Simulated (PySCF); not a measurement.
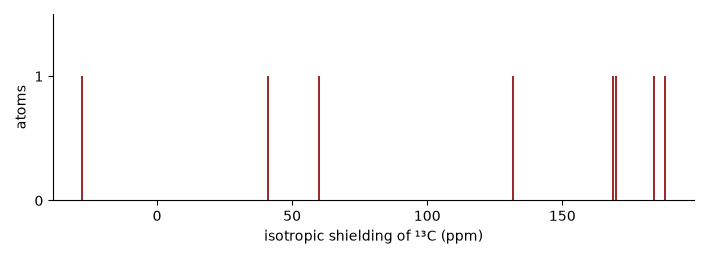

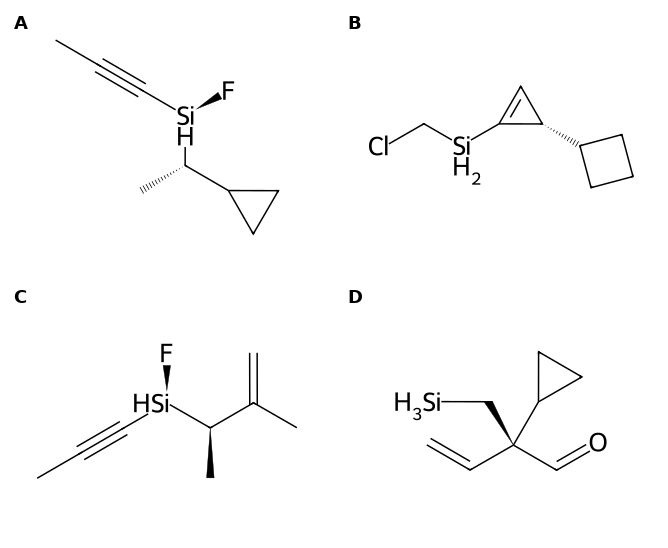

The sticks are computed shieldings of one of the molecules, for one fixed geometry (GFN2-xTB) with near-equal lines merged to their mean. Low shielding means a high chemical shift. Method: GIAO PBE0/pcSseg-1 NMR shielding, non-relativistic, gas phase (PySCF 2.14.0).

Question: Match the spectrum to a structure.

Answer: D, `C=C[C@](C=O)(C[SiH3])C1CC1`. Its 8 C atoms give lines at −27.7, 41.0, 59.9, 131.6, 168.8, 169.8, 184.0, 187.8 ppm.

The geometry is semi-empirical. Around Si such bond lengths and angles can be off by a tenth of an ångström or more and by several degrees, and values that hang on the shape move with them.

Cost: 4 timed runs behind this (PBE0/pcSseg-1 NMR shielding; inputs of 23 to 24 atoms) took 1.9 to 2 min of wall time each, on one thread of Arm Neoverse N1. The hosts were shared with other jobs, which can slow a run.
